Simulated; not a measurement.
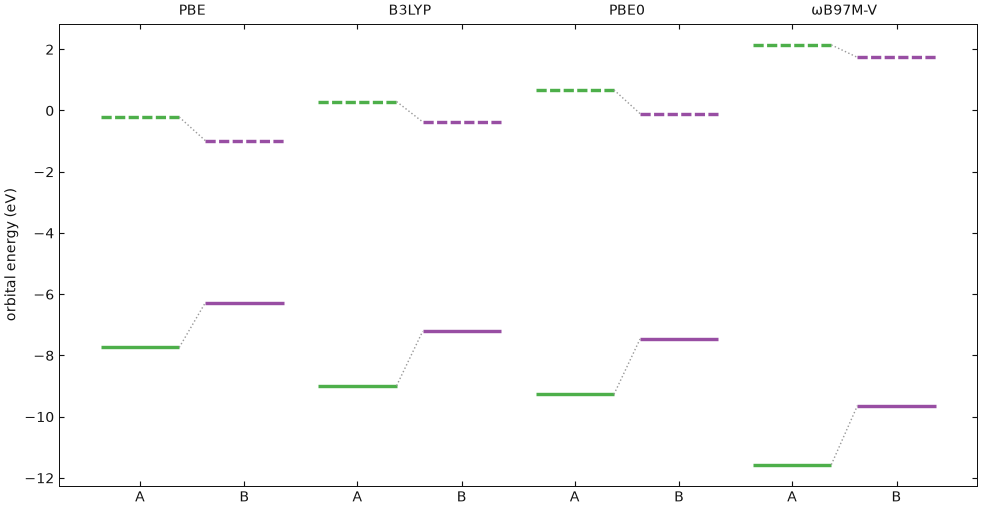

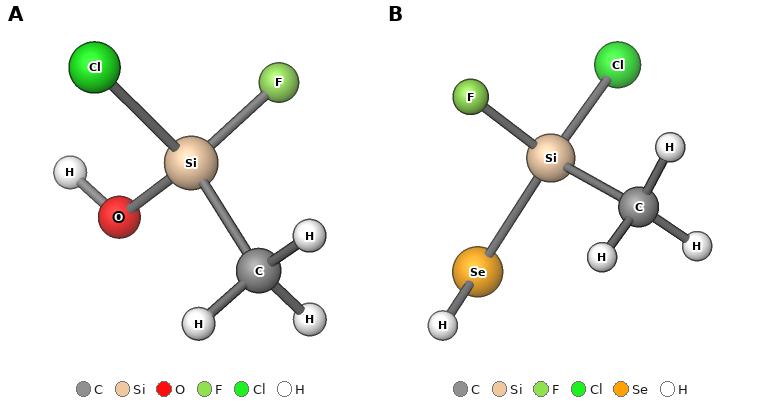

One change: A, CH₄ClFOSi (SMILES C[Si@](O)(F)Cl), becomes B, CH₄ClFSeSi (SMILES C[Si@@](F)(Cl)[SeH]). OH on Si is replaced by SeH. HOMO (solid) and LUMO (dashed) computed in def2-TZVPP at PBE0-D4/def2-TZVP geometries, both minima by their frequencies, gas phase. Empty levels above zero depend strongly on the basis.

What does the change do to HOMO and LUMO?

Answer. PBE: the HOMO rises by 1.46 eV, the LUMO falls by 0.77 eV, and the separation goes from 7.52 to 5.29 eV. B3LYP: the HOMO rises by 1.78 eV, the LUMO falls by 0.66 eV, and the separation goes from 9.28 to 6.84 eV. PBE0: the HOMO rises by 1.81 eV, the LUMO falls by 0.77 eV, and the separation goes from 9.95 to 7.36 eV. ωB97M-V: the HOMO rises by 1.93 eV, the LUMO falls by 0.41 eV, and the separation goes from 13.71 to 11.38 eV.

Do the functionals agree on the effect?

Answer. They agree on the direction for both levels; the HOMO shift lies between 1.46 and 1.93 eV and the LUMO shift between −0.77 and −0.41 eV, while the separations themselves differ by up to 6.2 eV between functionals.
